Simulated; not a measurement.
# CsRe: which structure is lowest

Aim: relax 2 candidate structures of CsRe by the same steps and rank them by energy.

Computed with an electronic-structure code (DFT PBE, scalar-relativistic, plane waves, PAW, unless a step's input says otherwise).

## 1. The system as given

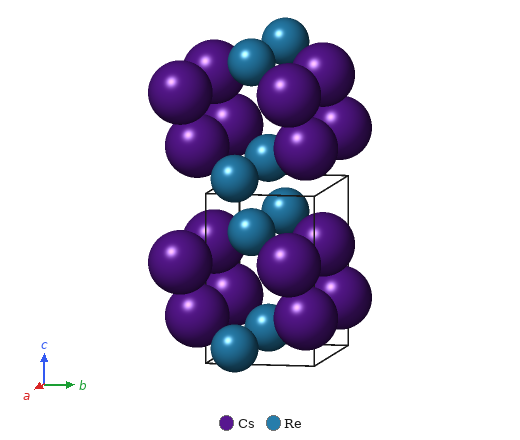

The starting structure, seen slightly off an axis (caesium purple, rhenium blue). 2×1×2 cells are drawn. Atoms on the faces are drawn again on the opposite ones.

Coordinates:

```
CELL_PARAMETERS angstrom
5.62169 0.00000 0.00000
0.00000 3.72024 0.00000
0.00000 0.00000 5.73979
ATOMIC_POSITIONS crystal
Cs 0.75000 0.00000 0.68700
Cs 0.25000 0.00000 0.31300
Re 0.75000 0.50000 0.18800
Re 0.25000 0.50000 0.81200
```

This is candidate A: AuCd (B19) type (Pmma, No. 51).

## 2. A first look at the start (candidate A)

input.yaml

```yaml
crystal:
  lattice:
    - [5.6216895344, 0.0, 0.0]
    - [0.0, 3.7202357213, 0.0]
    - [0.0, 0.0, 5.7397922557]
  atoms:
    - { symbol: Cs, position: [0.75, 0.0, 0.687] }
    - { symbol: Cs, position: [0.25, 0.0, 0.313] }
    - { symbol: Re, position: [0.75, 0.5, 0.188] }
    - { symbol: Re, position: [0.25, 0.5, 0.812] }
basis:
  ecutwfc: 420
kpoints:
  mp_grid: { grid: [4, 6, 4] }
hamiltonian:
  xc: pbe
scf:
  occupations: { method: gaussian, width: 0.1 }
  lower_state_search: "off"
output:
  forces: true
  stress: true
  eigenvalues: true
```

Launch:

```bash
dft run input.yaml --threads 1 --pin off --max-ram 2560MiB --backend cpu --events-out ev --progress --plain --runs-dir out
```

The log of the run (excerpt; [...] marks lines left out):

```text
Warning: RAYON_NUM_THREADS=1 ignored (pool sized by the plan → 1); use --threads N
[...]
Pseudopotentials: kind: paw
Pseudopotential: Cs, paw, valence charge 9, recommended cutoff 420 eV (normal), Cs.paw
Pseudopotential: Re, paw, valence charge 15, recommended cutoff 420 eV (normal), Re.paw
Functional definition: PBE
[...]
Crystal: 4 atoms, lattice volume = 120.042 Å³
Basis set: ecut = 420 eV, 2361 PW (Γ), exchange–correlation on 80×50×80 points (8 copies of the dense FFT grid, shifted against one another)
Bands: 29, of which v1, the nominal top of the filled ones, is band 24 counted from 1 (23 counted from 0)
Symmetry: 8 space group operations
Space group: Pmma (ITA 51), of the structure as read, at distance tolerance 4.9e-5 Å
[...]
SCF converged after 7 iterations
Free energy (F): -33064.430215 eV
[...]
E sigma→0 (E₀):  -33064.395733 eV
Entropy (-TS):   -0.068963 eV (-17.241 meV/atom)
Fermi energy:    10.603372 eV
[...]
--- Forces (eV/Å), atoms counted from 1 ---
  atom   1  Cs     0.00000000     0.00000000     0.51577611
  atom   2  Cs     0.00000000     0.00000000    -0.51577611
  atom   3  Re     0.00000000     0.00000000    -2.07166097
  atom   4  Re     0.00000000     0.00000000     2.07166097
[...]
--- Stress (GPa, compression-positive) ---
       -3.827506       0.000000       0.000000
        0.000000      -3.807611       0.000000
        0.000000       0.000000      -2.409945
  P = ⅓ Tr σ = -3.3484 GPa (-33.484 kbar)
--- Band table (eV; the first three rows and the last of 36) ---
[...]
```

Run time: 3.4 s. Hardware: 1 thread of Intel Xeon 6975P-C (Granite Rapids), shared host; peak memory 0.47 GiB.

The probe gives pressure -3.3 GPa, largest force 2.07 eV/Å, gap on this mesh none (metal). With stress or forces this large, a rough relaxation on a coarse mesh goes ahead of the careful one.

## 3. Rough relaxation on the coarse mesh (candidate A)

Edit input.yaml of step 2 so:

```diff
@@ -23 +23,6 @@
   eigenvalues: true
+relax:
+  adjacent_minimum: "off"
+  f_tol: 0.04
+  max_steps: 70
+  cell: { stress_tol: 0.4 }
```

Launch:

```bash
dft run input.yaml --threads 1 --pin off --max-ram 2560MiB --backend cpu --events-out ev --progress --plain --runs-dir out
```

The log of the run:

```text
Warning: RAYON_NUM_THREADS=1 ignored (pool sized by the plan → 1); use --threads N
Engine: dft, x86_64-unknown-linux-gnu
Pseudopotentials: kind: paw
Pseudopotential: Cs, paw, valence charge 9, recommended cutoff 420 eV (normal), Cs.paw
Pseudopotential: Re, paw, valence charge 15, recommended cutoff 420 eV (normal), Re.paw
Functional definition: PBE
  parameter kappa = 0.804
  parameter beta = 0.06672455060314922
  exchange = pbe_x(kappa = kappa, mu = beta*pi^2/3)
  correlation = pbe_c(beta = beta)
Crystal: 4 atoms, lattice volume = 120.042 Å³
Basis set: ecut = 420 eV, 2361 PW (Γ), exchange–correlation on 80×50×80 points (8 copies of the dense FFT grid, shifted against one another)
Bands: 29, of which v1, the nominal top of the filled ones, is band 24 counted from 1 (23 counted from 0)
Symmetry: 8 space group operations
Space group: Pmma (ITA 51), of the structure as read, at distance tolerance 4.9e-5 Å
k-points: 36 of 96
Non-local potential: Cs, projectors of the file, l = 0: 3, l = 1: 2, l = 2: 2, l = 3: 2
Non-local potential: Re, projectors of the file, l = 0: 3, l = 1: 2, l = 2: 2, l = 3: 1
PAW form: soft (Blöchl's): semilocal exchange-correlation on the pseudo side does not see the compensation charge
PAW one-centre angular grid: Cs, 194 points (default); XC on 64 Gauss nodes
PAW one-centre angular grid: Re, 590 points (default); XC on 64 Gauss nodes
Initial density: superposition of atomic densities (neutral atoms: chi_scale 0, normalization atom), corrected by the library's trained network
Initial wavefunctions: pseudopotential atomic-orbital guess
Functional: x = pbe(κ = 0.804, μ = 0.2195149727645171), c = pbe(β = 0.06672455060314922)
SCF iter   1: F=—  HF=-33064.436619 eV  |F-HF|=—  |Δ(HF+E_count)|=         —  Δρ=6.75e-3  dr2=4.46e-2  ethr=1.77e-3  ⟨swp⟩=5.8  Hψ=4217  notcnv=0
preconditioner: auto → Kerker (q_TF=auto, 2.342 Å⁻¹)  [metal: Δε(μ)=0.014 eV  Ē_g=5.010 eV  σ=0.100 eV  W_gap=0.08  n_scr=30 (ndim 8)  ℏωp=17.9 eV  f_vac=0.000  D(μ)=13.65/eV (n_scr^D=184)]
SCF iter   2: F=—  HF=-33064.431355 eV  |F-HF|=—  |Δ(HF+E_count)|=   5.26e-3  Δρ=2.26e-3  dr2=7.79e-3  ethr=9.30e-5  ⟨swp⟩=1.0  Hψ=1332  notcnv=0
SCF iter   3: F=—  HF=-33064.430651 eV  |F-HF|=—  |Δ(HF+E_count)|=   7.04e-4  Δρ=1.07e-3  dr2=2.19e-3  ethr=1.62e-5  ⟨swp⟩=1.3  Hψ=1069  notcnv=0
SCF iter   4: F=—  HF=-33064.430264 eV  |F-HF|=—  |Δ(HF+E_count)|=   3.87e-4  Δρ=2.35e-4  dr2=7.54e-5  ethr=4.57e-6  ⟨swp⟩=2.1  Hψ=1500  notcnv=0
SCF iter   5: F=—  HF=-33064.430215 eV  |F-HF|=—  |Δ(HF+E_count)|=   4.88e-5  Δρ=5.96e-5  dr2=5.78e-6  ethr=1.57e-7  ⟨swp⟩=2.6  Hψ=1841  notcnv=0
SCF iter   6: F=—  HF=-33064.430215 eV  |F-HF|=—  |Δ(HF+E_count)|=   1.38e-7  Δρ=3.81e-5  dr2=1.25e-6  ethr=1.20e-8  ⟨swp⟩=2.1  Hψ=1421  notcnv=0
SCF iter   7: F=-33064.430215 eV  HF=-33064.430215 eV  |F-HF|=2.60e-8  |Δ(HF+E_count)|=   8.85e-8  Δρ=8.07e-6  dr2=9.17e-8  ethr=2.08e-10  ⟨swp⟩=2.6  Hψ=3937  notcnv=0
SCF 1 converged in 7 iterations: F = -33064.430215 eV  dr2 = 9.17e-8
relax step   1: F+E_penalty+E_count = -33064.43021472 eV  Δ(F+E_penalty+E_count) = +0.000e0 eV  max|allowed force component| = 2.072e0 eV/Å  Δτ_max = 0.0000 Å  P = -3.348 GPa  Ω = 120.042 Å³  (7 SCF iters, dr2 threshold 1.00e-7 eV, accepted)
[... from here on, the SCF cycles and remarks between the steps are left out ...]
relax step   2: F+E_penalty+E_count = -33065.45660618 eV  Δ(F+E_penalty+E_count) = -1.026e0 eV  max|allowed force component| = 2.599e0 eV/Å  Δτ_max = 0.1988 Å  P = -3.208 GPa  Ω = 116.578 Å³  energy of the carried Pulay correction = +6.377e-4 eV  (8 SCF iters, dr2 threshold 4.00e-7 eV, accepted)
relax step   3: F+E_penalty+E_count = -33066.62030114 eV  Δ(F+E_penalty+E_count) = -1.164e0 eV  max|allowed force component| = 2.275e0 eV/Å  Δτ_max = 0.1950 Å  P = -2.255 GPa  Ω = 114.266 Å³  energy of the carried Pulay correction = +1.074e-3 eV  (7 SCF iters, dr2 threshold 4.00e-7 eV, accepted)
relax step   4: F+E_penalty+E_count = -33067.55363276 eV  Δ(F+E_penalty+E_count) = -9.333e-1 eV  max|allowed force component| = 9.246e-1 eV/Å  Δτ_max = 0.1905 Å  P = -0.427 GPa  Ω = 112.023 Å³  energy of the carried Pulay correction = +1.505e-3 eV  (7 SCF iters, dr2 threshold 4.00e-7 eV, accepted)
relax step   5: F+E_penalty+E_count = -33068.30153449 eV  Δ(F+E_penalty+E_count) = -7.479e-1 eV  max|allowed force component| = 1.008e0 eV/Å  Δτ_max = 0.0766 Å  P = +2.169 GPa  Ω = 108.945 Å³  energy of the carried Pulay correction = +2.111e-3 eV  (7 SCF iters, dr2 threshold 4.00e-7 eV, accepted)
relax step   6: F+E_penalty+E_count = -33069.06143503 eV  Δ(F+E_penalty+E_count) = -7.599e-1 eV  max|allowed force component| = 6.450e-1 eV/Å  Δτ_max = 0.0469 Å  P = +3.290 GPa  Ω = 107.405 Å³  energy of the carried Pulay correction = +2.421e-3 eV  (7 SCF iters, dr2 threshold 4.00e-7 eV, accepted)
relax step   7: F+E_penalty+E_count = -33069.69235235 eV  Δ(F+E_penalty+E_count) = -6.309e-1 eV  max|allowed force component| = 5.246e-1 eV/Å  Δτ_max = 0.0334 Å  P = +2.253 GPa  Ω = 107.218 Å³  energy of the carried Pulay correction = +2.459e-3 eV  (6 SCF iters, dr2 threshold 4.00e-7 eV, accepted)
relax step   8: F+E_penalty+E_count = -33070.21225879 eV  Δ(F+E_penalty+E_count) = -5.199e-1 eV  max|allowed force component| = 3.165e-1 eV/Å  Δτ_max = 0.0387 Å  P = +3.145 GPa  Ω = 107.577 Å³  energy of the carried Pulay correction = +2.386e-3 eV  (6 SCF iters, dr2 threshold 4.00e-7 eV, accepted)
relax step   9: F+E_penalty+E_count = -33070.64300943 eV  Δ(F+E_penalty+E_count) = -4.308e-1 eV  max|allowed force component| = 2.603e-1 eV/Å  Δτ_max = 0.0168 Å  P = +2.990 GPa  Ω = 107.236 Å³  energy of the carried Pulay correction = +2.455e-3 eV  (6 SCF iters, dr2 threshold 4.00e-7 eV, accepted)
relax step  10: F+E_penalty+E_count = -33070.93284944 eV  Δ(F+E_penalty+E_count) = -2.898e-1 eV  max|allowed force component| = 2.118e-1 eV/Å  Δτ_max = 0.0208 Å  P = +1.927 GPa  Ω = 108.405 Å³  energy of the carried Pulay correction = +2.219e-3 eV  (7 SCF iters, dr2 threshold 4.00e-7 eV, accepted)
relax step  11: F+E_penalty+E_count = -33071.07460382 eV  Δ(F+E_penalty+E_count) = -1.418e-1 eV  max|allowed force component| = 9.262e-2 eV/Å  Δτ_max = 0.0328 Å  P = +0.039 GPa  Ω = 110.441 Å³  energy of the carried Pulay correction = +1.815e-3 eV  (6 SCF iters, dr2 threshold 4.00e-7 eV, accepted)
relax step  12: F+E_penalty+E_count = -33071.08653403 eV  Δ(F+E_penalty+E_count) = -1.193e-2 eV  max|allowed force component| = 3.024e-2 eV/Å  Δτ_max = 0.0107 Å  P = +0.108 GPa  Ω = 109.793 Å³  energy of the carried Pulay correction = +1.943e-3 eV  (6 SCF iters, dr2 threshold 4.00e-7 eV, accepted)
relax step  13: F+E_penalty+E_count = -33071.08748960 eV  Δ(F+E_penalty+E_count) = -9.556e-4 eV  max|allowed force component| = 4.102e-2 eV/Å  Δτ_max = 0.0070 Å  P = +0.133 GPa  Ω = 110.075 Å³  energy of the carried Pulay correction = +1.887e-3 eV  (6 SCF iters, dr2 threshold 4.00e-7 eV, accepted)
relax step  14: F+E_penalty+E_count = -33071.08773131 eV  Δ(F+E_penalty+E_count) = -2.417e-4 eV  max|allowed force component| = 2.478e-3 eV/Å  Δτ_max = 0.0030 Å  P = -0.015 GPa  Ω = 110.249 Å³  energy of the carried Pulay correction = +1.853e-3 eV  (6 SCF iters, dr2 threshold 1.05e-7 eV, accepted)
relax step  15: F+E_penalty+E_count = -33071.46563613 eV  Δ(F+E_penalty+E_count) = -3.779e-1 eV  max|allowed force component| = 3.711e-3 eV/Å  Δτ_max = 0.0000 Å  P = +3.551 GPa  Ω = 110.249 Å³  stress off target by 1.00e1 GPa  SCF on the basis re-selected at this cell (its energy is not comparable with the rows above)  (7 SCF iters)
relax step  16: F+E_penalty+E_count = -33071.68007873 eV  Δ(F+E_penalty+E_count) = -2.144e-1 eV  max|allowed force component| = 6.652e-2 eV/Å  Δτ_max = 0.0186 Å  P = +2.552 GPa  Ω = 113.106 Å³  energy of the carried Pulay correction = -6.436e-4 eV  (6 SCF iters, dr2 threshold 4.00e-7 eV, accepted)
relax step  17: F+E_penalty+E_count = -33071.83990707 eV  Δ(F+E_penalty+E_count) = -1.598e-1 eV  max|allowed force component| = 2.504e-1 eV/Å  Δτ_max = 0.0285 Å  P = +1.623 GPa  Ω = 115.852 Å³  energy of the carried Pulay correction = -1.240e-3 eV  (7 SCF iters, dr2 threshold 4.00e-7 eV, accepted)
relax step  18: F+E_penalty+E_count = -33071.94251357 eV  Δ(F+E_penalty+E_count) = -1.026e-1 eV  max|allowed force component| = 5.142e-1 eV/Å  Δτ_max = 0.0252 Å  P = +1.848 GPa  Ω = 118.301 Å³  energy of the carried Pulay correction = -1.755e-3 eV  (7 SCF iters, dr2 threshold 4.00e-7 eV, accepted)
relax step  19: F+E_penalty+E_count = -33072.02010368 eV  Δ(F+E_penalty+E_count) = -7.759e-2 eV  max|allowed force component| = 1.125e-1 eV/Å  Δτ_max = 0.0225 Å  P = +0.677 GPa  Ω = 121.071 Å³  energy of the carried Pulay correction = -2.331e-3 eV  (7 SCF iters, dr2 threshold 4.00e-7 eV, accepted)
relax step  20: F+E_penalty+E_count = -33072.05864988 eV  Δ(F+E_penalty+E_count) = -3.855e-2 eV  max|allowed force component| = 3.764e-2 eV/Å  Δτ_max = 0.0479 Å  P = +0.280 GPa  Ω = 124.929 Å³  energy of the carried Pulay correction = -3.129e-3 eV  (8 SCF iters, dr2 threshold 4.00e-7 eV, accepted)
relax step  21: F+E_penalty+E_count = -33072.06780054 eV  Δ(F+E_penalty+E_count) = -9.151e-3 eV  max|allowed force component| = 2.071e-2 eV/Å  Δτ_max = 0.0288 Å  P = -0.035 GPa  Ω = 127.604 Å³  energy of the carried Pulay correction = -3.654e-3 eV  (7 SCF iters, dr2 threshold 4.00e-7 eV, accepted)
relax step  22: F+E_penalty+E_count = -33072.11510952 eV  Δ(F+E_penalty+E_count) = -4.731e-2 eV  max|allowed force component| = 2.601e-2 eV/Å  Δτ_max = 0.0000 Å  P = +0.516 GPa  Ω = 127.604 Å³  stress off target by 1.24e0 GPa  SCF on the basis re-selected at this cell (its energy is not comparable with the rows above)  (7 SCF iters)
relax step  23: F+E_penalty+E_count = -33072.13936293 eV  Δ(F+E_penalty+E_count) = -2.425e-2 eV  max|allowed force component| = 3.208e-2 eV/Å  Δτ_max = 0.0344 Å  P = +0.311 GPa  Ω = 131.096 Å³  energy of the carried Pulay correction = -7.497e-4 eV  (7 SCF iters, dr2 threshold 4.00e-7 eV, accepted)
relax step  24: F+E_penalty+E_count = -33072.16475621 eV  Δ(F+E_penalty+E_count) = -2.539e-2 eV  max|allowed force component| = 3.123e-2 eV/Å  Δτ_max = 0.0535 Å  P = +0.551 GPa  Ω = 134.805 Å³  energy of the carried Pulay correction = -1.646e-3 eV  (8 SCF iters, dr2 threshold 4.00e-7 eV, accepted)
relax step  25: F+E_penalty+E_count = -33072.18635603 eV  Δ(F+E_penalty+E_count) = -2.160e-2 eV  max|allowed force component| = 1.740e-2 eV/Å  Δτ_max = 0.0322 Å  P = +0.246 GPa  Ω = 138.713 Å³  energy of the carried Pulay correction = -2.716e-3 eV  (7 SCF iters, dr2 threshold 4.00e-7 eV, accepted)
relax step  26: F+E_penalty+E_count = -33072.20031365 eV  Δ(F+E_penalty+E_count) = -1.396e-2 eV  max|allowed force component| = 1.359e-1 eV/Å  Δτ_max = 0.0365 Å  P = +0.348 GPa  Ω = 142.128 Å³  energy of the carried Pulay correction = -3.755e-3 eV  (7 SCF iters, dr2 threshold 4.00e-7 eV, accepted)
relax step  27: F+E_penalty+E_count = -33072.20361019 eV  Δ(F+E_penalty+E_count) = -3.297e-3 eV  max|allowed force component| = 3.489e-1 eV/Å  Δτ_max = 0.0310 Å  P = -0.131 GPa  Ω = 145.481 Å³  energy of the carried Pulay correction = -4.878e-3 eV  (8 SCF iters, dr2 threshold 4.00e-7 eV, accepted)
relax step  28: F+E_penalty+E_count = -33072.20738469 eV  Δ(F+E_penalty+E_count) = -3.775e-3 eV  max|allowed force component| = 5.031e-3 eV/Å  Δτ_max = 0.0076 Å  P = -0.006 GPa  Ω = 146.597 Å³  energy of the carried Pulay correction = -5.281e-3 eV  (7 SCF iters, dr2 threshold 4.00e-7 eV, accepted)
relax step  29: F+E_penalty+E_count = -33072.22046782 eV  Δ(F+E_penalty+E_count) = -1.308e-2 eV  max|allowed force component| = 5.459e-3 eV/Å  Δτ_max = 0.0000 Å  P = +0.101 GPa  Ω = 146.597 Å³  stress off target by 3.21e-1 GPa  SCF on the basis re-selected at this cell (its energy is not comparable with the rows above)  (6 SCF iters)
basis re-selected at this cell: Δ(F+E_penalty+E_count) = -1.308e-2 eV, ΔP = +0.108 GPa vs the last step (what re-selecting the basis moved, of the pressure what is left beyond the Pulay correction that the steps carried, after the strain that the cell walked since its last selection, with what the two solves' SCF thresholds leave and, on support functions, any second-order correction that the steps lacked; it is no measure of the basis error at this ecutwfc). The dense FFT grid was sized anew with the basis: this SCF ran on 30×24×75 points, the steps before it on 30×24×64, so part of this shift can come from that change (see relax.cell in the input reference). This SCF's stress stands 3.21e-1 GPa from its target on what of the cell is left free (relax.cell.stress_tol is 4.00e-1 GPa) and its largest allowed force component is 5.46e-3 eV/Å (relax.f_tol is 4.00e-2 eV/Å): within both
SCF converged after 6 iterations
Free energy (F): -33072.220468 eV
Harris-Foulkes:  -33072.220468 eV  (|F-HF|=4.22e-10)
Internal energy: -33072.212279 eV  (E = F + TS)
E sigma→0 (E₀):  -33072.216374 eV
Entropy (-TS):   -0.008188 eV (-2.047 meV/atom)
Fermi energy:    9.237307 eV
--- Per-component energies (eV) ---
  E_band       = -617.534838
  E_kinetic    = 1360.970087
  E_local      = -7888.379865  (includes V_loc(G=0)·N_el)
  E_nonlocal   = 167.447012
  E_hartree    = 3463.983599
  E_xc         = -1151.386201
  E_vxc        = -854.725701  (∫ρ·V_xc dr)
  E_paw        = -27453.703568  (= ΣΔE_a)
  E_vpaw       = -330.813632  (= ΣTr[D̂ρ^β])
  E_aug_tail   = -0.000154  (compensation charges beyond the density's cutoff)
  E_ewald      = -1571.143189
  E_smearing   = -0.008188  (= −TS)
  E_closure    = -0.000000  (closes the sum)
  Σ components = -33072.220468   (vs F -33072.220468, Δ=0.00e0)
--- Forces (eV/Å), atoms counted from 1 ---
  atom   1  Cs     0.00000000     0.00000000     0.00545909
  atom   2  Cs     0.00000000     0.00000000    -0.00545909
  atom   3  Re     0.00000000     0.00000000    -0.00178959
  atom   4  Re     0.00000000     0.00000000     0.00178959
  max |Σ_I F_I| component: 0.00e0 eV/Å
--- Stress (GPa, compression-positive) ---
       -0.002174       0.000000       0.000000
        0.000000      -0.014194       0.000000
        0.000000       0.000000       0.320779
  P = ⅓ Tr σ = 0.1015 GPa (1.015 kbar)
--- Band table (eV; the first three rows and the last of 36) ---
  k-point 0: bands = ["-70.3722", "-70.1649", "-33.1034", "-32.2242", "-32.2160", "-31.9866", "-31.9707", "-31.4427", "-14.2753", "-14.2698", "-1.3306", "-1.1027", "-0.7321", "-0.7297", "1.4879", "1.4906", "3.7265", "6.0836", "6.6094", "7.4266", "7.8391", "7.8667", "7.9856", "8.7841", "8.8742", "9.4331", "9.8378", "9.9834", "11.2450"]
[... 3 lines left out ...]
--- Relaxed structure (26 steps of the walk, 26 accepted, 3 SCFs on fresh bases) ---
  F+E_penalty+E_count = -33072.22046782 eV   max|allowed force component| = 5.459e-3 eV/Å   (the final SCF, on the basis selected at the relaxed cell)
  cell:  # Å, volume = 146.5969 Å³
    - [4.271988147657825, 0.0, 0.0]
    - [0.0, 3.1446809843927546, 0.0]
    - [0.0, 0.0, 10.91234381353942]
  atoms:
    - { symbol: Cs, position: [0.75, 1.8402272361377968e-35, 0.7315579796445686] }
    - { symbol: Cs, position: [0.24999999999999997, -6.673351515664539e-36, 0.26844202035543147] }
    - { symbol: Re, position: [0.75, 0.49999999999999994, 0.04966417131281628] }
    - { symbol: Re, position: [0.24999999999999997, 0.49999999999999994, 0.9503358286871834] }
```

It took 1.9 min on 1 thread of Intel Xeon 6975P-C (Granite Rapids), shared host; peak memory 0.52 GiB.

Relaxation path:

| step | energy from step 1 (eV/cell) | largest force component (eV/Å) | pressure (GPa) | volume (Å³) |
| --- | --- | --- | --- | --- |
| 1 | 0.0000 | 2.0717 | -3.35 | 120.04 |
| 2 | -1.0264 | 2.5993 | -3.21 | 116.58 |
| 3 | -2.1901 | 2.2750 | -2.26 | 114.27 |
| 4 | -3.1234 | 0.9246 | -0.43 | 112.02 |
| 5 | -3.8713 | 1.0078 | 2.17 | 108.94 |
| 6 | -4.6312 | 0.6450 | 3.29 | 107.41 |
| 7 | -5.2621 | 0.5246 | 2.25 | 107.22 |
| 8 | -5.7820 | 0.3165 | 3.14 | 107.58 |
| 9 | -6.2128 | 0.2603 | 2.99 | 107.24 |
| 10 | -6.5026 | 0.2118 | 1.93 | 108.41 |
| 11 | -6.6444 | 0.0926 | 0.04 | 110.44 |
| 12 | -6.6563 | 0.0302 | 0.11 | 109.79 |
| 13 | -6.6573 | 0.0410 | 0.13 | 110.07 |
| 14 | -6.6575 | 0.0025 | -0.02 | 110.25 |
| 15 | -7.0354 | 0.0037 | 3.55 | 110.25 |
| 16 | -7.2499 | 0.0665 | 2.55 | 113.11 |
| 17 | -7.4097 | 0.2504 | 1.62 | 115.85 |
| 18 | -7.5123 | 0.5142 | 1.85 | 118.30 |
| 19 | -7.5899 | 0.1125 | 0.68 | 121.07 |
| 20 | -7.6284 | 0.0376 | 0.28 | 124.93 |
| 21 | -7.6376 | 0.0207 | -0.04 | 127.60 |
| 22 | -7.6849 | 0.0260 | 0.52 | 127.60 |
| 23 | -7.7091 | 0.0321 | 0.31 | 131.10 |
| 24 | -7.7345 | 0.0312 | 0.55 | 134.81 |
| 25 | -7.7561 | 0.0174 | 0.25 | 138.71 |
| 26 | -7.7701 | 0.1359 | 0.35 | 142.13 |
| 27 | -7.7734 | 0.3489 | -0.13 | 145.48 |
| 28 | -7.7772 | 0.0050 | -0.01 | 146.60 |
| 29 | -7.7903 | 0.0055 | 0.10 | 146.60 |

Step 1 is the start. Steps 15, 22, 29 each repeat the geometry before them on a plane-wave basis chosen anew, so the energy can jump there without any move.

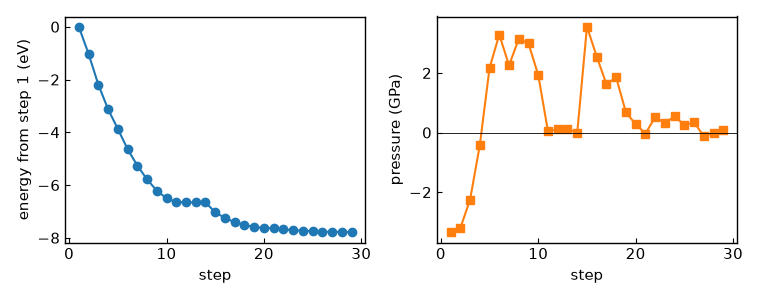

Energy and pressure along the relaxation.

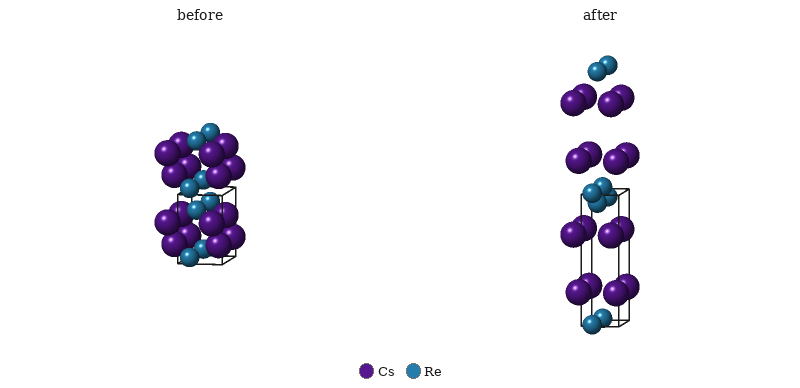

Before and after, at one scale.

|  | before | after | change |
| --- | --- | --- | --- |
| a (Å) | 5.622 | 4.272 | -24.0 % |
| b (Å) | 3.720 | 3.145 | -15.5 % |
| c (Å) | 5.740 | 10.912 | +90.1 % |
| volume (Å³/atom) | 30.01 | 36.65 | +22.1 % |
| shortest distance (Å) | 3.415 | 2.395 | -29.9 % |
| space group (0.01 Å) | Pmma | Pmma | same |

The run keeps the 8 symmetry operations of the start, so it could not have lowered the symmetry.

(Continued in part 2 of 4.)
